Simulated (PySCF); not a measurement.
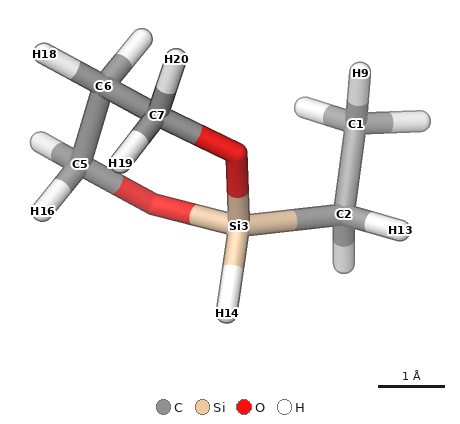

C₅H₁₂O₂Si, before the relaxation. The picture is a stick view, seen at a tilt.

The start comes from GFN2-xTB. Its atoms were then displaced at random by about 0.01 Å.

These are results of PBE0-D3(BJ)/def2-SVP geometry optimisation, gas phase in PySCF 2.14.0, density-fitted response routines, not measurements.

```xyz
20

C    -2.4433   -0.1655    0.8892
C    -2.2526   -0.0205   -0.6218
Si   -0.4550    0.0678   -1.1480
O     0.3735   -1.2728   -0.6290
C     1.6811   -1.2042   -0.2424
C     1.9369    0.0029    0.6766
C     1.6228    1.3000   -0.0403
O     0.2813    1.3682   -0.4288
H    -2.0397    0.7237    1.4191
H    -1.9893   -1.0439    1.2727
H    -3.5352   -0.1925    1.1277
H    -2.7032   -0.8610   -1.1183
H    -2.7794    0.8857   -0.9975
H    -0.2667    0.1885   -2.5853
H     1.9137   -2.1432    0.2879
H     2.3181   -1.1106   -1.1171
H     1.2963   -0.0761    1.5522
H     2.9735    0.0093    1.0040
H     2.2447    1.3937   -0.9290
H     1.7714    2.1659    0.6207
```

### Predict the outcome.

The energy falls by 0.199 eV in 8 geometry steps. The largest move after the best rigid fit is that of H17, 0.15 Å. Largest moves by element: H 0.15 Å, O 0.10 Å, C 0.06 Å, Si 0.04 Å. Some distances before and after: O4–C5 1.365 → 1.410 Å, Si3–H14 1.455 → 1.496 Å, C1–H10 1.061 → 1.101 Å, C2–H12 1.075 → 1.104 Å. Among the angles between lasting bonds that change: H15–C5–H16 109.7° → 106.8°, O8–C7–H20 105.0° → 107.8°, C2–C1–H11 109.6° → 111.9°.

History of the run:

| step | E − E(0), eV |
| --- | --- |
| 0 | 0.0000 |
| 1 | -0.1875 |
| 2 | -0.1952 |
| 3 | -0.1963 |
| 4 | -0.1970 |
| 5 | -0.1976 |
| 6 | -0.1983 |
| 7 | -0.1987 |
| 8 | -0.1989 |

Final geometry:

```xyz
20

C    -2.4866   -0.1292    0.8636
C    -2.2763   -0.0251   -0.6447
Si   -0.4849    0.0640   -1.1237
O     0.3161   -1.2888   -0.5612
C     1.6817   -1.2088   -0.2198
C     1.9835   -0.0014    0.6580
C     1.5987    1.3129   -0.0090
O     0.2308    1.3563   -0.3465
H    -2.0577    0.7427    1.3806
H    -1.9919   -1.0256    1.2686
H    -3.5542   -0.1863    1.1258
H    -2.7218   -0.8871   -1.1722
H    -2.7762    0.8691   -1.0572
H    -0.2875    0.1885   -2.6015
H     1.9527   -2.1394    0.3047
H     2.3045   -1.1656   -1.1370
H     1.4315   -0.0994    1.6082
H     3.0587    0.0138    0.9030
H     2.2219    1.4661   -0.9139
H     1.8061    2.1587    0.6665
```

After the run, drawn alike:

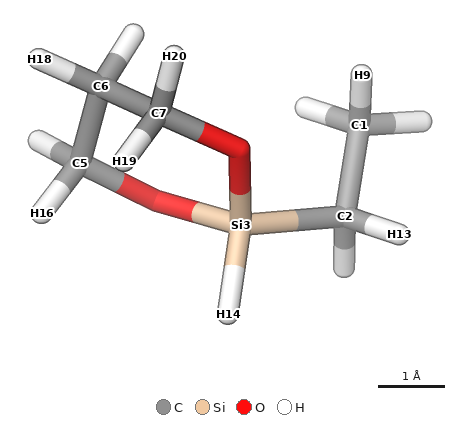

Cost: the PBE0-D3(BJ)/def2-SVP geometry optimisation behind this (20 atoms in its input) took 2.8 min on one thread of AMD EPYC 7R43, with a peak memory of 0.74 GiB. The host was shared with other jobs, which can slow a run.
